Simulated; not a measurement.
## Single-point calculation, with input and output: CsPbCl3 (part 1 of 2)

System: CsPbCl3 (5 atoms in the cell).
Method: DFT, PBE, plane waves, PAW, spin-orbit coupling.

The structure was built on a prototype by a generator; it need not be a known phase. Figures and captions count atoms from 1; the log counts them from 0 in places.

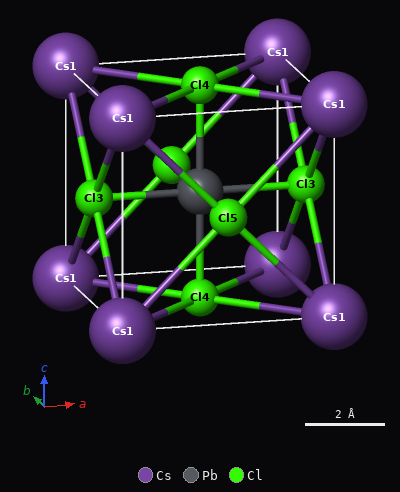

**Figure 1.** The structure (ball-and-stick view of the cell of the calculation, seen slightly off an axis; atoms are numbered from 1 in the order of the input).

### The input
```yaml
crystal:
  lattice:
    - [5.6050019085, 0.0, 0.0]
    - [0.0, 5.6050019085, 0.0]
    - [0.0, 0.0, 5.6050019085]
  atoms:
    - { symbol: Cs, position: [0.0, 0.0, 0.0] }
    - { symbol: Pb, position: [0.5, 0.5, 0.5] }
    - { symbol: Cl, position: [0.0, 0.5, 0.5] }
    - { symbol: Cl, position: [0.5, 0.5, 0.0] }
    - { symbol: Cl, position: [0.5, 0.0, 0.5] }
basis:
  ecutwfc: 420
  ecutrho_ratio: 4
kpoints:
  mp_grid: { grid: [6, 6, 6] }
hamiltonian:
  xc: pbe
scf:
  occupations: { method: tetrahedron_uncorrected }
  mixing: { algorithm: broyden, beta: 0.7 }
output:
  forces: true
  stress: true
  write_density: true
  write_potential: true
  elf: true
  volumetric_format: npy
magnetization:
  noncollinear: true
  spin_orbit: true
```

Run as:
```bash
dft run input.yaml --threads 8 --pin off --max-ram 15360MiB --backend cpu --events-out ev --progress --plain --runs-dir out
```

### Log
```
Engine: dft, aarch64-unknown-linux-gnu
Pseudopotentials: kind: paw_fr
Pseudopotential: Cs, paw_fr, valence charge 9, recommended cutoff 420 eV (normal), Cs.paw#standard-fr
Pseudopotential: Pb, paw_fr, valence charge 14, recommended cutoff 420 eV (normal), Pb.paw#standard-fr
Pseudopotential: Cl, paw_fr, valence charge 7, recommended cutoff 420 eV (normal), Cl.paw#standard-fr
Functional definition: PBE
  parameter kappa = 0.804
  parameter beta = 0.06672455060314922
  exchange = pbe_x(kappa = kappa, mu = beta*pi^2/3)
  correlation = pbe_c(beta = beta)
non-collinear run that drives no moment, with spin-orbit: no starting moment large enough to seed its density (crystal.atoms[].spin), no starting occupations that ask for one, no magnetisation constraint and no magnetic field, so the semilocal B_xc is pinned to zero
Crystal: 5 atoms, lattice volume = 176.087 Å³
Basis set: ecut = 420 eV, 3407 PW (Γ), exchange–correlation on 80×80×80 points (8 copies of the dense FFT grid, shifted against one another)
Bands: 54, of which v1, the nominal top of the filled ones, is band 44 counted from 1 (43 counted from 0)
Symmetry: 48 space group operations + 48 with time reversal
Magnetic group: BNS 221.93 (UNI 1595), of the structure as read, at distance tolerance 5.6e-5 Å
k-points: 20 of 216
Projection manifold: j_resolved (fully-relativistic pseudo-atomic orbitals)
Non-local potential: Cs, projectors of the file, l = 0: 3, l = 1: 4, l = 2: 4, l = 3: 4
Non-local potential: Pb, projectors of the file, l = 0: 2, l = 1: 4, l = 2: 4, l = 3: 4
Non-local potential: Cl, projectors of the file, l = 0: 2, l = 1: 4, l = 2: 4
PAW form: soft (Blöchl's): semilocal exchange-correlation on the pseudo side does not see the compensation charge
PAW one-centre angular grid: Cs, 194 points (default); XC on 64 Gauss nodes
PAW one-centre angular grid: Pb, 590 points (default); XC on 96 Gauss nodes
PAW one-centre angular grid: Cl, 110 points (default); XC on 64 Gauss nodes
Initial density: superposition of atomic densities (chi_scale 0.1, normalization cell, long waves kept (reshape's long-wave potential 0.01 eV rms))
Initial wavefunctions: pseudopotential atomic-orbital guess
Functional: x = pbe(κ = 0.804, μ = 0.2195149727645171), c = pbe(β = 0.06672455060314922)
SCF iter   1: F=—  HF=-20867.046182 eV  |F-HF|=—  |Δ(HF+E_count)|=         —  Δρ=2.25e-2  dr2=2.17e0  dr2_m=0.00e0 (ungated)  ethr=3.10e-3  |M|=0.00e0 ∫|m|=0.00e0 μB  |m|>n=0.0e0 m-floor=0.0e0 τ_xc=0.0e0  β_m=0.70  ⟨swp⟩=10.7  Hψ=3115  notcnv=0  defer=4
preconditioner: auto → Resta (q_TF=auto, 2.165 Å⁻¹)  ε∞=3.1  [insulator: Δε(μ)=0.550 eV  Ē_g=12.652 eV  n_scr=26 (ndim 8)  ℏωp=18.1 eV  f_vac=0.014  ε∞_Penn≈3.1]
spin=Noncollinear: Resta preconditioning applied to the charge; magnetization (m_x, m_y, m_z) channels mix plain (no charge-response kernel on spin).
SCF iter   2: F=—  HF=-20866.155729 eV  |F-HF|=—  |Δ(HF+E_count)|=   8.90e-1  Δρ=7.93e-3  dr2=4.08e-1  dr2_m=0.00e0 (ungated)  ethr=3.10e-3  |M|=0.00e0 ∫|m|=0.00e0 μB  |m|>n=0.0e0 m-floor=0.0e0 τ_xc=0.0e0  β_m=0.70  ⟨swp⟩=3.0  Hψ=1174  notcnv=0  defer=90  κ⁻¹=1.0e0(r=1)
SCF iter   3: F=—  HF=-20865.983021 eV  |F-HF|=—  |Δ(HF+E_count)|=   1.73e-1  Δρ=3.06e-3  dr2=4.57e-2  dr2_m=0.00e0 (ungated)  ethr=9.27e-4  |M|=0.00e0 ∫|m|=0.00e0 μB  |m|>n=0.0e0 m-floor=0.0e0 τ_xc=0.0e0  β_m=0.70  ⟨swp⟩=4.0  Hψ=1135  notcnv=0  defer=90  κ⁻¹=1.3e-1(r=2)
SCF iter   4: F=—  HF=-20865.970999 eV  |F-HF|=—  |Δ(HF+E_count)|=   1.20e-2  Δρ=1.34e-3  dr2=4.35e-3  dr2_m=0.00e0 (ungated)  ethr=1.04e-4  |M|=0.00e0 ∫|m|=0.00e0 μB  |m|>n=0.0e0 m-floor=0.0e0 τ_xc=0.0e0  β_m=0.70  ⟨swp⟩=3.9  Hψ=1020  notcnv=0  defer=98  κ⁻¹=7.0e-3(r=3)
SCF iter   5: F=—  HF=-20865.972239 eV  |F-HF|=—  |Δ(HF+E_count)|=   1.24e-3  Δρ=2.64e-4  dr2=9.02e-5  dr2_m=0.00e0 (ungated)  ethr=9.89e-6  |M|=0.00e0 ∫|m|=0.00e0 μB  |m|>n=0.0e0 m-floor=0.0e0 τ_xc=0.0e0  β_m=0.70  ⟨swp⟩=3.7  Hψ=1045  notcnv=0  defer=98  κ⁻¹=1.7e-4(r=4)
SCF iter   6: F=—  HF=-20865.972316 eV  |F-HF|=—  |Δ(HF+E_count)|=   7.69e-5  Δρ=5.19e-5  dr2=5.31e-6  dr2_m=0.00e0 (ungated)  ethr=2.05e-7  |M|=0.00e0 ∫|m|=0.00e0 μB  |m|>n=0.0e0 m-floor=0.0e0 τ_xc=0.0e0  β_m=0.70  ⟨swp⟩=3.5  Hψ=1041  notcnv=0  defer=98  κ⁻¹=9.2e-6(r=5)
SCF iter   7: F=—  HF=-20865.972325 eV  |F-HF|=—  |Δ(HF+E_count)|=   9.21e-6  Δρ=1.33e-5  dr2=2.66e-7  dr2_m=0.00e0 (ungated)  ethr=1.21e-8  |M|=0.00e0 ∫|m|=0.00e0 μB  |m|>n=0.0e0 m-floor=0.0e0 τ_xc=0.0e0  β_m=0.70  ⟨swp⟩=3.9  Hψ=1057  notcnv=0  defer=98  κ⁻¹=2.2e-7(r=6)
SCF iter   8: F=-20865.972325 eV  HF=-20865.972325 eV  |F-HF|=4.53e-9  |Δ(HF+E_count)|=   2.18e-7  Δρ=2.30e-6  dr2=7.00e-9  dr2_m=0.00e0 (ungated)  ethr=2.27e-10  |M|=0.00e0 ∫|m|=0.00e0 μB  |m|>n=0.0e0 m-floor=0.0e0 τ_xc=0.0e0  ⟨swp⟩=16.6  Hψ=4502  notcnv=0
SCF 1 converged in 8 iterations: F = -20865.972325 eV  dr2 = 7.00e-9
  greatest PAW one-centre occupation: 0.981 electrons in one spin orbital (limit 2), on the Pb atom at site 1 (counted from 0), in its partial waves of l = 2
```

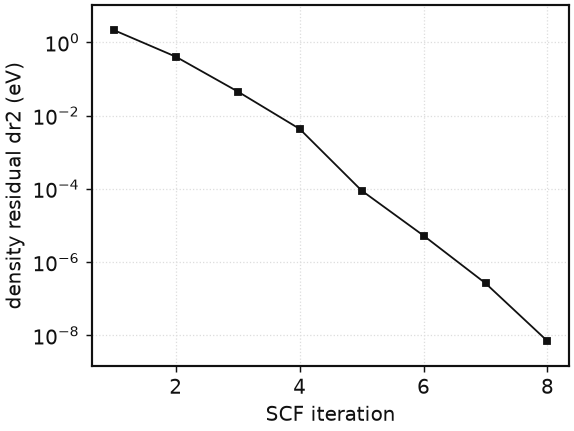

**Figure 2.** Convergence of the self-consistent field: density residual dr2 against the SCF iteration. The residual falls at every step.

```
SCF converged after 8 iterations
Stability not checked: this state was not tested for a lower state beside it, because the mixer in use, unlike msr1, does not test its closes by its own steps (another_mixer; see scf.mixing.algorithm and scf.lower_state_search)
Magnetization: |M| = 0.0000 μB,  M = (+0.0000, +0.0000, +0.0000) μB
Absolute magnetization: 0.0000 μB (∫|m|)
  site 0: m = (+0.0000, +0.0000, +0.0000) μB, |m| = 0.0000 μB  (R = 1.63 Å)
  site 1: m = (+0.0000, +0.0000, +0.0000) μB, |m| = 0.0000 μB  (R = 1.16 Å)
  site 2: m = (+0.0000, +0.0000, +0.0000) μB, |m| = 0.0000 μB  (R = 1.16 Å)
  site 3: m = (+0.0000, +0.0000, +0.0000) μB, |m| = 0.0000 μB  (R = 1.16 Å)
  site 4: m = (+0.0000, +0.0000, +0.0000) μB, |m| = 0.0000 μB  (R = 1.16 Å)
Free energy (F): -20865.972325 eV
Harris-Foulkes:  -20865.972325 eV  (|F-HF|=4.53e-9)
Internal energy: -20865.972325 eV  (E = F + TS)
E sigma→0 (E₀):  -20865.972325 eV
Fermi energy:    4.143218 eV
--- Per-component energies (eV) ---
  E_band       = -233.486464
  E_kinetic    = 914.145726
  E_local      = -2668.712830  (includes V_loc(G=0)·N_el)
  E_nonlocal   = 466.276436
  E_hartree    = 1011.421028
  E_xc         = -718.409205
  E_vxc        = -627.128970  (∫ρ·V_xc dr)
  E_paw        = -17490.495302  (= ΣΔE_a)
  E_vpaw       = -340.907823  (= ΣTr[D̂ρ^β])
  E_aug_tail   = 0.000316  (compensation charges beyond the density's cutoff)
  E_ewald      = -2380.198493
  E_smearing   = -0.000000  (= −TS)
  E_closure    = 0.000000  (closes the sum)
  Σ components = -20865.972325   (vs F -20865.972325, Δ=0.00e0)
--- Forces (eV/Å), atoms counted from 1 ---
  atom   1  Cs    -0.00000000     0.00000000    -0.00000000
  atom   2  Pb     0.00000000    -0.00000000    -0.00000000
  atom   3  Cl     0.00000000     0.00000000    -0.00000000
  atom   4  Cl     0.00000000    -0.00000000     0.00000000
  atom   5  Cl     0.00000000    -0.00000000     0.00000000
  max |Σ_I F_I| component: 2.54e-29 eV/Å
--- Stress (GPa, compression-positive) ---
        1.651789       0.000000       0.000000
        0.000000       1.651789       0.000000
        0.000000       0.000000       1.651789
  P = ⅓ Tr σ = 1.6518 GPa (16.518 kbar)
--- Band table (eV; the first three rows and the last of 20) ---
  k-point 0: bands = ["-17.2329", "-17.2329", "-13.9318", "-13.9318", "-13.9318", "-13.9318", "-11.6138", "-11.6138", "-11.6138", "-11.6138", "-11.3028", "-11.3028", "-11.0802", "-11.0802", "-10.0909", "-10.0909", "-10.0909", "-10.0909", "-5.1846", "-5.1846", "-3.5737", "-3.5737", "-3.5737", "-3.5737", "-2.4146", "-2.4146", "-0.8572", "-0.8572", "-0.4755", "-0.4755", "-0.4755", "-0.4755", "1.4259", "1.4259", "1.4259", "1.4259", "1.4511", "1.4511", "1.4836", "1.4836", "1.6046", "1.6046", "1.6046", "1.6046", "7.4478", "7.4478", "8.3795", "8.3795", "8.3795", "8.3795", "8.9284", "8.9284", "9.2803", "9.2803"]
  k-point 1: bands = ["-17.2323", "-17.2323", "-13.9318", "-13.9318", "-13.9261", "-13.9261", "-11.6138", "-11.6138", "-11.5865", "-11.5865", "-11.3031", "-11.3031", "-11.0459", "-11.0459", "-10.1797", "-10.1797", "-10.0905", "-10.0905", "-5.1816", "-5.1816", "-3.5686", "-3.5686", "-3.5667", "-3.5667", "-2.7837", "-2.7837", "-0.7460", "-0.7460", "-0.4601", "-0.4601", "0.0333", "0.0333", "1.3963", "1.3963", "1.4012", "1.4012", "1.4416", "1.4416", "1.4582", "1.4582", "1.5752", "1.5752", "1.6047", "1.6047", "7.7017", "7.7017", "8.5018", "8.5018", "8.5724", "8.5724", "8.6096", "8.6096", "9.3811", "9.3811"]
  k-point 2: bands = ["-17.2312", "-17.2312", "-13.9319", "-13.9319", "-13.9147", "-13.9147", "-11.6137", "-11.6137", "-11.5339", "-11.5339", "-11.3039", "-11.3039", "-10.9231", "-10.9231", "-10.4096", "-10.4096", "-10.0896", "-10.0896", "-5.1756", "-5.1756", "-3.5586", "-3.5586", "-3.5525", "-3.5525", "-3.2322", "-3.2322", "-0.6833", "-0.6833", "-0.4287", "-0.4287", "0.7517", "0.7517", "1.3330", "1.3330", "1.3528", "1.3528", "1.4138", "1.4138", "1.4317", "1.4317", "1.5112", "1.5112", "1.9301", "1.9301", "7.4507", "7.4507", "8.3850", "8.3850", "9.0176", "9.0176", "9.1203", "9.1203", "9.4007", "9.4007"]
  k-point 19: bands = ["-17.2272", "-17.2272", "-13.8970", "-13.8970", "-13.8970", "-13.8970", "-11.3576", "-11.3576", "-11.3576", "-11.3576", "-11.3072", "-11.3072", "-10.6738", "-10.6738", "-10.6524", "-10.6524", "-10.6524", "-10.6524", "-5.2217", "-5.2217", "-4.8684", "-4.8684", "-3.6378", "-3.6378", "-3.6378", "-3.6378", "0.8754", "0.8754", "0.8888", "0.8888", "0.8888", "0.8888", "1.3450", "1.3450", "1.3450", "1.3450", "1.8269", "1.8269", "1.8938", "1.8938", "1.8938", "1.8938", "4.1432", "4.1432", "4.8455", "4.8455", "6.4891", "6.4891", "6.4891", "6.4891", "9.2071", "9.2071", "9.4826", "9.4826"]
```

### File rho_z.tsv
```
# z_ang	rho[e/angstrom^3]	m_x[e/angstrom^3]	m_y[e/angstrom^3]	m_z[e/angstrom^3]	m_norm[e/angstrom^3]
# format = dft-planar-average/11
# lattice	5.605001909	0.000000000	0.000000000
# lattice	0.000000000	5.605001909	0.000000000
# lattice	0.000000000	0.000000000	5.605001909
# sites	5
# site	55	0.000000000	0.000000000	0.000000000
# site	82	2.802500954	2.802500954	2.802500954
# site	17	0.000000000	2.802500954	2.802500954
# site	17	2.802500954	2.802500954	0.000000000
# site	17	2.802500954	0.000000000	2.802500954
0.000000	2.926900e-1	0.000000e0	0.000000e0	0.000000e0	0.000000e0
0.140125	2.924268e-1	0.000000e0	0.000000e0	0.000000e0	0.000000e0
0.280250	2.872541e-1	0.000000e0	0.000000e0	0.000000e0	0.000000e0
0.420375	2.685452e-1	0.000000e0	0.000000e0	0.000000e0	0.000000e0
0.560500	2.326752e-1	0.000000e0	0.000000e0	0.000000e0	0.000000e0
0.700625	1.859242e-1	0.000000e0	0.000000e0	0.000000e0	0.000000e0
0.840750	1.392784e-1	0.000000e0	0.000000e0	0.000000e0	0.000000e0
```

The run behind this (5 atoms in its input) took 6.7 s on 8 threads of Arm Neoverse V2, with a peak memory of 1.5 GiB. The host was shared, and the program was a development build.
